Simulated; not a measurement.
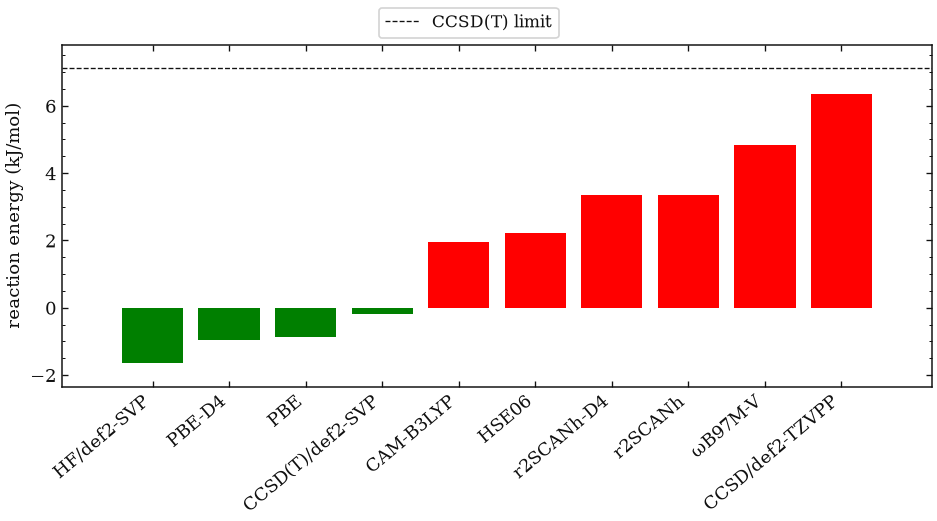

Electronic reaction energy of C₃H₆F₂ (FCCCF) + SiNH₅ (N[SiH3]) → CH₆FNSi (FCN[SiH3]) + C₂H₅F (CCF) (SMILES in brackets) at several levels (functionals in def2-TZVPP unless a basis is named), isolated molecules at PBE0-D4 triple-zeta geometries, minima by their frequencies, no zero-point or thermal terms. The line is frozen-core CCSD(T) at the basis limit (MP2 extrapolated from triple and quadruple zeta, plus CCSD(T) less MP2 in a smaller set). No dispersion term is added to PBE, CAM-B3LYP, HSE06 and r2SCANh. The distance of HF/def2-SVP, CCSD(T)/def2-SVP and CCSD/def2-TZVPP to the limit includes basis error.

Question: Which level comes closest to the line (CCSD(T) limit), and which misses most?

Answer: Closest CCSD/def2-TZVPP (6.3 kJ/mol), against 7.1 kJ/mol; farthest HF/def2-SVP (−1.6 kJ/mol).

Question: What do zero-point energy and temperature add?

Answer: Zero-point change 1.3 kJ/mol; at 298.15 K and 1 bar the CCSD(T) limit plus thermal terms gives an enthalpy of reaction of 7.9 and a free energy of 5.9 kJ/mol (harmonic PBE0-D4 modes, ideal gas).

Note: one conformer of each flexible molecule.
